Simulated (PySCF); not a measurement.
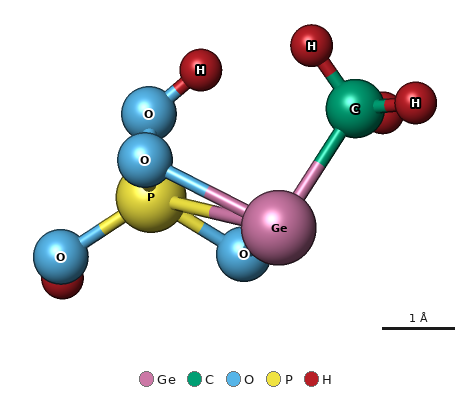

Figure 1. The starting structure (ball-and-stick view, seen at a tilt). Sticks mark near contacts.

CH5GeO4P: geometry relaxation

System: CH5GeO4P.
Method: PBE0-D3(BJ)/def2-SVP geometry optimisation, gas phase (PySCF 2.14.0).

The input:
```
{"job": {"xc": "PBE0", "basis": "def2-SVP", "d3": "d3bj", "grid": 2, "kind": "geom", "shake": 0.01}, "charge": 0, "multiplicity": 1}
Ge     1.350071    -0.307388     1.293472
C      0.509360    -2.024994     0.577509
O     -0.510510     0.780367     1.105994
P     -0.073689     1.241602    -0.292520
O      1.246557     0.659489    -0.635002
O     -1.230354     0.819399    -1.336526
O     -0.089007     2.801850    -0.432405
H     -0.541619    -2.044406     0.769043
H      0.965812    -2.878369     1.087635
H      0.684283    -2.116771    -0.482528
H     -1.315347    -0.139905    -1.371990
H     -0.957066     3.181542    -0.265680
```

The first line tells a small driver script what to run in PySCF; the rest is the geometry in Å.

Command:
```bash
OMP_NUM_THREADS=1 python <driver script> task.json out
```

Log:
```
step   0  E = -2759.11017054  max force = 0.060620
step   1  E = -2759.11702753  max force = 0.004141
step   2  E = -2759.11714932  max force = 0.001463
step   3  E = -2759.11723784  max force = 0.001432
step   4  E = -2759.11731631  max force = 0.003027
step   5  E = -2759.11742789  max force = 0.003605
step   6  E = -2759.11749164  max force = 0.002145
step   7  E = -2759.11752738  max force = 0.000638
step   8  E = -2759.11755071  max force = 0.000984
step   9  E = -2759.11757194  max force = 0.001356
step  10  E = -2759.11759861  max force = 0.001059
step  11  E = -2759.11762738  max force = 0.000633
step  12  E = -2759.11765504  max force = 0.000588
step  13  E = -2759.11767482  max force = 0.000767
step  14  E = -2759.11768929  max force = 0.000501
step  15  E = -2759.11770616  max force = 0.000516
step  16  E = -2759.11774021  max force = 0.001364
step  17  E = -2759.11781024  max force = 0.003357
step  18  E = -2759.11788278  max force = 0.003560
step  19  E = -2759.11804798  max force = 0.001852
step  20  E = -2759.11809617  max force = 0.001024
step  21  E = -2759.11811747  max force = 0.000785
step  22  E = -2759.11812981  max force = 0.000989
step  23  E = -2759.11814068  max force = 0.000572
step  24  E = -2759.11815187  max force = 0.000588
step  25  E = -2759.11815688  max force = 0.000343
optimisation converged
```

Trajectory as extended XYZ (Å, eV, eV/Å), 9 of the 26 frames kept, from step=0 to step=25:
```
12
Properties=species:S:1:pos:R:3:forces:R:3 step=0 energy=-75079.21192
Ge    1.3501   -0.3074    1.2935   -0.6307  -0.1582  -0.3209
C     0.5094   -2.0250    0.5775    1.1540   0.6299   0.6880
O    -0.5105    0.7804    1.1060    0.9377  -0.4988   0.4225
P    -0.0737    1.2416   -0.2925   -3.1172   0.1056   0.1142
O     1.2466    0.6595   -0.6350    2.3509  -1.0355  -0.0104
O    -1.2304    0.8194   -1.3365    0.1677   0.1977  -0.1636
O    -0.0890    2.8018   -0.4324    0.2836   0.9517  -0.2469
H    -0.5416   -2.0444    0.7690   -1.2012   0.0693   0.2437
H     0.9658   -2.8784    1.0876    0.1262  -0.2328   0.0713
H     0.6843   -2.1168   -0.4825    0.1821  -0.0551  -0.8176
H    -1.3154   -0.1399   -1.3720   -0.1026  -0.0978  -0.0145
H    -0.9571    3.1815   -0.2657   -0.1505   0.1239   0.0341
12
Properties=species:S:1:pos:R:3:forces:R:3 step=3 energy=-75079.40423
Ge    1.3437   -0.1576    1.2894    0.0006  -0.0421  -0.0027
C     0.7027   -1.9610    0.6937    0.0071   0.0178   0.0177
O    -0.5518    0.7029    1.0649    0.0333   0.0198  -0.0363
P    -0.2141    1.1877   -0.3586   -0.0737  -0.0650   0.0091
O     1.1895    0.6464   -0.6445    0.0206   0.0100   0.0215
O    -1.3361    0.7472   -1.4191    0.0628   0.0205   0.0087
O    -0.2336    2.7673   -0.5367   -0.0219   0.0441  -0.0037
H    -0.3790   -2.0551    0.8819   -0.0062  -0.0030   0.0046
H     1.2232   -2.7653    1.2373   -0.0045   0.0014  -0.0134
H     0.8919   -2.0844   -0.3846    0.0057  -0.0123  -0.0133
H    -1.4897   -0.2068   -1.4131   -0.0168  -0.0063   0.0283
H    -1.1060    3.1559   -0.3920   -0.0070   0.0150  -0.0205
12
Properties=species:S:1:pos:R:3:forces:R:3 step=6 energy=-75079.41114
Ge    1.3508   -0.1802    1.3211    0.0007   0.0005   0.0504
C     0.6683   -1.9442    0.6469    0.0787   0.0133   0.0027
O    -0.5197    0.7392    1.1061    0.0215   0.0106  -0.0389
P    -0.1748    1.2030   -0.3223   -0.1103  -0.0748  -0.0042
O     1.2557    0.7130   -0.5647    0.0220  -0.0186  -0.0249
O    -1.2649    0.6708   -1.3769    0.0362   0.0233   0.0366
O    -0.2589    2.7694   -0.5721    0.0101   0.0614   0.0220
H    -0.4144   -2.0398    0.8274   -0.0151   0.0084   0.0070
H     1.1804   -2.7702    1.1660   -0.0233  -0.0158  -0.0135
H     0.8693   -2.0372   -0.4327   -0.0205  -0.0026  -0.0082
H    -1.4884   -0.2566   -1.2212    0.0013  -0.0042  -0.0016
H    -1.1629    3.1099   -0.5591   -0.0013  -0.0014  -0.0276
12
Properties=species:S:1:pos:R:3:forces:R:3 step=9 energy=-75079.41333
Ge    1.3546   -0.1803    1.3474   -0.0006   0.0144  -0.0183
C     0.6698   -1.9324    0.6445   -0.0451  -0.0157  -0.0030
O    -0.5155    0.7419    1.1202   -0.0104  -0.0138   0.0191
P    -0.1696    1.1982   -0.3088    0.0697   0.0534  -0.0078
O     1.2676    0.7173   -0.5392   -0.0163  -0.0008   0.0063
O    -1.2491    0.6520   -1.3636   -0.0378  -0.0120  -0.0167
O    -0.2619    2.7641   -0.5752    0.0027  -0.0317   0.0289
H    -0.4131   -2.0133    0.8386    0.0107  -0.0028   0.0045
H     1.1672   -2.7847    1.1333    0.0172   0.0079   0.0035
H     0.8463   -2.0023   -0.4414    0.0041   0.0075   0.0058
H    -1.4860   -0.2687   -1.1883    0.0048   0.0007  -0.0056
H    -1.1699    3.0854   -0.6489    0.0010  -0.0073  -0.0169
12
Properties=species:S:1:pos:R:3:forces:R:3 step=12 energy=-75079.41559
Ge    1.3503   -0.1759    1.3673   -0.0239  -0.0238  -0.0071
C     0.6591   -1.9295    0.6700    0.0012   0.0219   0.0227
O    -0.5212    0.7355    1.1226    0.0188   0.0141  -0.0166
P    -0.1631    1.1985   -0.3016   -0.0303  -0.0178   0.0043
O     1.2758    0.7177   -0.5191    0.0153  -0.0059   0.0011
O    -1.2371    0.6600   -1.3702    0.0232   0.0105   0.0110
O    -0.2606    2.7635   -0.5629   -0.0112   0.0176  -0.0111
H    -0.4099   -2.0260    0.9222   -0.0006  -0.0124   0.0024
H     1.1960   -2.7809    1.1168    0.0112   0.0034  -0.0074
H     0.7793   -1.9750   -0.4244   -0.0041  -0.0105  -0.0068
H    -1.4757   -0.2622   -1.2064    0.0009  -0.0030   0.0033
H    -1.1526    3.0518   -0.7958   -0.0005   0.0060   0.0042
12
Properties=species:S:1:pos:R:3:forces:R:3 step=16 energy=-75079.41790
Ge    1.3103   -0.1640    1.3939    0.0175   0.0362   0.0272
C     0.6404   -1.9312    0.7223   -0.0128  -0.0319  -0.0439
O    -0.5441    0.7581    1.1032   -0.0338  -0.0221   0.0208
P    -0.1594    1.2081   -0.3167    0.0701   0.0291  -0.0130
O     1.2827    0.7173   -0.4990   -0.0178   0.0153   0.0029
O    -1.2061    0.6624   -1.4063   -0.0340  -0.0199  -0.0242
O    -0.2584    2.7722   -0.5912    0.0212  -0.0377  -0.0105
H    -0.3845   -2.1103    1.0882    0.0090   0.0134   0.0164
H     1.2816   -2.7485    1.0894   -0.0020  -0.0032  -0.0012
H     0.6411   -1.9670   -0.3799   -0.0093   0.0205   0.0113
H    -1.4449   -0.2605   -1.2455   -0.0032   0.0049  -0.0005
H    -1.1182    3.0405   -0.9398   -0.0050  -0.0047   0.0148
12
Properties=species:S:1:pos:R:3:forces:R:3 step=19 energy=-75079.42628
Ge    1.2026   -0.0929    1.4798    0.0293   0.0346  -0.0168
C     0.5836   -1.8898    0.8517   -0.0309  -0.0605   0.0230
O    -0.6172    0.8165    1.0190   -0.0344  -0.0628   0.0156
P    -0.1339    1.1917   -0.3929    0.0952   0.0625  -0.0046
O     1.3156    0.6914   -0.4517   -0.0535   0.0390   0.0160
O    -1.1060    0.5976   -1.5249   -0.0347  -0.0170  -0.0346
O    -0.2066    2.7416   -0.7463    0.0276  -0.0498  -0.0109
H    -0.1981   -2.2577    1.5383   -0.0004   0.0074  -0.0089
H     1.4212   -2.6057    0.8927    0.0087   0.0117  -0.0058
H     0.1870   -1.8977   -0.1764    0.0041   0.0308   0.0045
H    -1.3503   -0.3210   -1.3493   -0.0119   0.0052   0.0150
H    -1.0576    3.0031   -1.1212    0.0009  -0.0014   0.0077
12
Properties=species:S:1:pos:R:3:forces:R:3 step=22 energy=-75079.42851
Ge    1.2136   -0.0958    1.4739   -0.0022  -0.0032   0.0038
C     0.5903   -1.8902    0.8348    0.0133   0.0179   0.0033
O    -0.6186    0.7953    1.0130    0.0086   0.0041  -0.0152
P    -0.1300    1.1852   -0.3948   -0.0509  -0.0180   0.0050
O     1.3222    0.6996   -0.4518    0.0181  -0.0171  -0.0089
O    -1.1096    0.5872   -1.5210    0.0301   0.0019  -0.0008
O    -0.1963    2.7325   -0.7520   -0.0008   0.0238   0.0076
H    -0.2183   -2.2479    1.4941    0.0007  -0.0024   0.0035
H     1.4176   -2.6165    0.8899   -0.0028  -0.0046  -0.0019
H     0.2256   -1.8716   -0.2046   -0.0021  -0.0077  -0.0039
H    -1.3863   -0.3147   -1.3099   -0.0115   0.0040   0.0086
H    -1.0698    3.0141   -1.0529   -0.0007   0.0013  -0.0010
12
Properties=species:S:1:pos:R:3:forces:R:3 step=25 energy=-75079.42924
Ge    1.2026   -0.0908    1.4743    0.0010   0.0024  -0.0012
C     0.6013   -1.8947    0.8476    0.0001  -0.0017  -0.0177
O    -0.6354    0.7831    0.9948   -0.0050   0.0031   0.0089
P    -0.1352    1.1824   -0.4056    0.0159   0.0078   0.0004
O     1.3166    0.6927   -0.4559   -0.0094   0.0009  -0.0011
O    -1.1081    0.5964   -1.5427   -0.0041  -0.0060  -0.0047
O    -0.1903    2.7344   -0.7495    0.0010  -0.0085   0.0036
H    -0.1790   -2.2724    1.5295    0.0010   0.0002   0.0020
H     1.4452   -2.6035    0.8763    0.0028   0.0016   0.0059
H     0.2052   -1.8844   -0.1805   -0.0024   0.0003   0.0045
H    -1.4221   -0.2897   -1.3169   -0.0012   0.0016  -0.0011
H    -1.0604    3.0239   -1.0528    0.0004  -0.0016   0.0005
```

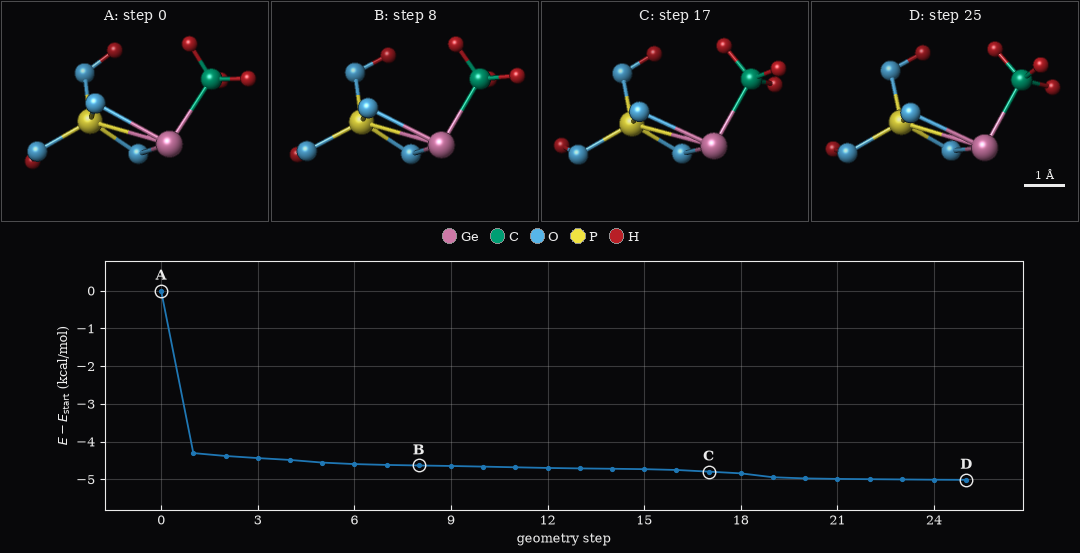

Figure 2. Frames of the relaxation (ball-and-stick view, seen at a tilt) above the curves, on which the letters mark them (steps are counted from 0).

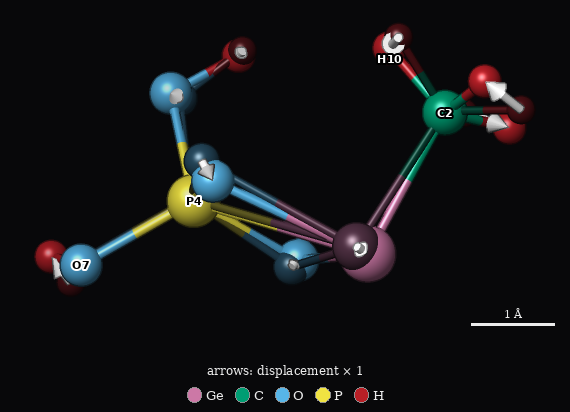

Figure 3. Start (faint) and end (solid) with the displacements as white arrows, at true length (ball-and-stick view, seen at a tilt). The two geometries are laid on each other by the best rigid fit. Over 25 geometry steps the energy falls by 5.01 kcal/mol. Largest force component: 3.1 eV/Å at the start, 0.018 eV/Å at the end. The atom that moves furthest after the best rigid fit is H9 (0.65 Å). By element the largest moves are H 0.65 Å, O 0.29 Å, Ge 0.23 Å, P 0.04 Å, C 0.03 Å. Among the contacts that change: Ge1–O3 2.163 → 2.091 Å, P4–O5 1.483 → 1.533 Å, Ge1–C2 2.042 → 2.002 Å, C2–H8 1.068 → 1.103 Å. Among the angles that change: O3–P4–O5 110.2° → 104.8°, O3–P4–O7 112.2° → 116.0°, O5–P4–O6 112.7° → 115.7°. (Atoms are counted from 1 in the order of the input.)

Summary:

```csv
quantity,value
outcome,converged
total energy,−2759.118157 hartree
dipole moment,3.07 D
point group,C1
hardware,"1 CPU thread, shared host"
wall time,4.4 min
peak memory,0.76 GiB
```

Hardware used: one thread of Intel Xeon 6975P-C. The machine was shared with other jobs.
